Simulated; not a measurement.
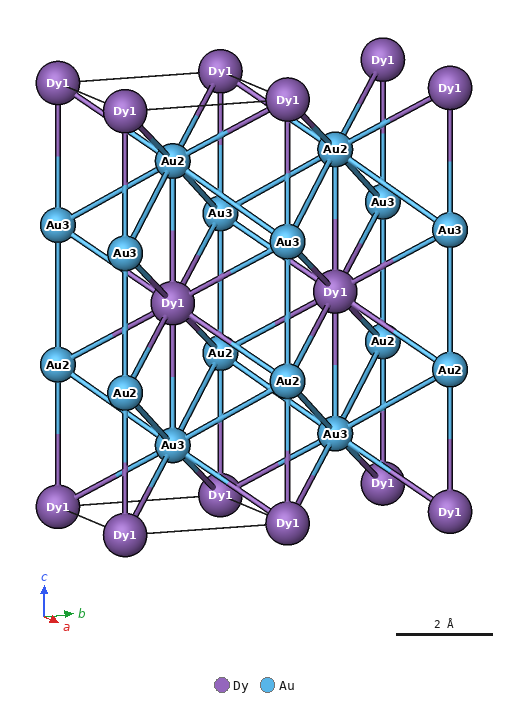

Fig. 1: The structure as given in the input (ball-and-stick view of the cell 2 times as large as that of the calculation, set on its symmetry axes, repeated 1 × 2 × 1, seen slightly off an axis; atoms are numbered from 1 in the order of the input). An atom can appear more than once, as a periodic image.

## Single-point calculation, with input and output: DyAu$_{2}$

DyAu$_{2}$ (I4/mmm, 3 atoms in the cell), computed with DFT, LDA, plane waves, PAW, Ueff = 7 eV on Dy f.

The structure was built on a prototype by a generator; it need not be a known phase. The run did not end well. Figures and captions count atoms from 1; the log counts them from 0 in places.

The input
```yaml
crystal:
  lattice:
    - [-1.8362300817, 1.8362300817, 4.494251009]
    - [1.8362300817, -1.8362300817, 4.494251009]
    - [1.8362300817, 1.8362300817, -4.494251009]
  atoms:
    - { symbol: Dy, position: [0.0, 0.0, 0.0], spin: 5.0 }
    - { symbol: Au, position: [0.3353, 0.3353, 0.0] }
    - { symbol: Au, position: [0.6647, 0.6647, 0.0] }
  symmetry: { detect: false }
basis:
  ecutwfc: 420
  ecutrho_ratio: 4
kpoints:
  mp_grid: { grid: [12, 12, 12] }
hamiltonian:
  xc: lda
  hubbard: { sites: [{ species: Dy, l: f, u_eff: 7.0 }] }
scf:
  occupations: { method: gaussian, width: 0.05 }
  mixing: { algorithm: broyden, beta: 0.5 }
output:
  forces: true
  stress: true
magnetization:
  spin_polarized: true
```

Launched with:
```bash
dft run input.yaml --threads 4 --pin off --max-ram 9216MiB --backend cpu --events-out ev --progress --plain --runs-dir out
```

What the program printed
```
Dy: projections on atomic orbitals take those of the free atom [Kr 4d10] 4f10 5s2 5p6 5d0 6s2, of charge +0.00 (hamiltonian.pseudopotentials.projection_atoms); the dataset's partial waves leave at most 3.1e-4 of an orbital's norm unspanned inside its sphere
Au: projections on atomic orbitals take those of the free atom [Kr 4d10 4f14] 5s2 5p6 5d10 6s1, of charge +0.00 (hamiltonian.pseudopotentials.projection_atoms); the dataset's partial waves leave at most 9.9e-5 of an orbital's norm unspanned inside its sphere
Engine: dft, aarch64-unknown-linux-gnu
Pseudopotentials: kind: paw
Pseudopotential: Dy, paw, valence charge 20, recommended cutoff 420 eV (normal), Dy.paw
Pseudopotential: Au, paw, valence charge 19, recommended cutoff 420 eV (normal), Au.paw
Functional definition: SPW92
  exchange = slater_x
  correlation = pw_c
Crystal: 3 atoms, lattice volume = 60.614 Å³
Basis set: ecut = 420 eV, 1203 PW (Γ)
Bands: 39, of which v1, the nominal top of the filled ones, is band 29 counted from 1 (28 counted from 0)
Symmetry: 1 space group operations
k-points: 868 of 1728 (time reversal used)
Non-local potential: Dy, projectors of the file, l = 0: 3, l = 1: 2, l = 2: 2, l = 3: 3
Non-local potential: Au, projectors of the file, l = 0: 3, l = 1: 2, l = 2: 2, l = 3: 1
PAW form: soft (Blöchl's): semilocal exchange-correlation on the pseudo side does not see the compensation charge
PAW frozen core: Dy, regenerated for the run's functional, and the local potential with it (the file was generated under x = pbe(κ = 0.804, μ = 0.2195149727645171), c = pbe(β = 0.06672455060314922))
PAW frozen core: Au, regenerated for the run's functional, and the local potential with it (the file was generated under x = pbe(κ = 0.804, μ = 0.2195149727645171), c = pbe(β = 0.06672455060314922))
PAW one-centre angular grid: Dy, 590 points (default); XC on 64 Gauss nodes
PAW one-centre angular grid: Au, 590 points (default); XC on 64 Gauss nodes
Initial density: superposition of atomic densities (chi_scale 0.1, normalization cell, long waves kept (reshape's long-wave potential 0.00 eV rms))
Initial wavefunctions: pseudopotential atomic-orbital guess
Functional: x = slater, c = lda
SCF iter   1: F=—  HF=-36138.485545 eV  |F-HF|=—  |Δ(HF+E_count)|=         —  Δρ=1.67e-1 (↑1.67e-1 ↓1.56e-1)  dr2=1.37e2  dr2_m=1.71e-1  M=4.955 μB ∫|m|=5.070 μB  β_m=2.00  ethr=3.10e-3  ⟨swp⟩=4.8  Hψ=282996  notcnv=0  defer=72
preconditioner: auto → Kerker (q_TF=auto, 2.708 Å⁻¹)  [metal: Δε(μ)=0.002 eV  Ē_g=12.590 eV  σ=0.050 eV  W_gap=0.02  n_scr=22 (ndim 8)  ℏωp=30.2 eV  f_vac=0.000  D(μ)=6.80/eV (n_scr^D=102)]
spin=Collinear: Kerker preconditioning applied to the charge; magnetization (m = ρ↑ − ρ↓) channel mixes plain (no charge-response kernel on spin).
SCF iter   2: F=—  HF=-36121.810480 eV  |F-HF|=—  |Δ(HF+E_count)|=    1.67e1  Δρ=3.60e-2 (↑3.48e-2 ↓3.60e-2)  dr2=2.17e0  dr2_m=4.99e-2  M=5.061 μB ∫|m|=5.141 μB  β_m=2.00  ethr=3.10e-3  ⟨swp⟩=3.1  Hψ=175078  notcnv=0  κ⁻¹=1.0e0(r=1)
SCF iter   3: F=—  HF=-36121.777726 eV  |F-HF|=—  |Δ(HF+E_count)|=   3.28e-2  Δρ=1.50e-2 (↑1.50e-2 ↓1.40e-2)  dr2=4.02e-1  dr2_m=3.18e-2  M=5.021 μB ∫|m|=5.070 μB  β_m=2.00  ethr=3.10e-3  ⟨swp⟩=2.5  Hψ=138991  notcnv=0  κ⁻¹=4.4e-3(r=2)
Error: SIGTERM received: cancelled by the caller after 3 completed SCF iterations
```

Outcome

- outcome: stopped at the time limit
- space group (tolerance 0.01 Å): I4/mmm (139)
- hardware: 4 threads of Arm Neoverse V1, 24 GiB of memory available, shared host
- wall time: 2.4 min (CPU time 9.1 min)
- peak memory: 3.3 GiB

Diagnosis

Settings chosen away from the usual ones: crystal.symmetry = {"detect": false}, scf.mixing.algorithm = "broyden", scf.mixing.beta = 0.5. The run was cut off by its time limit, so the output is incomplete. Warnings of the run: cancelled by the caller after 3 completed SCF iterations.
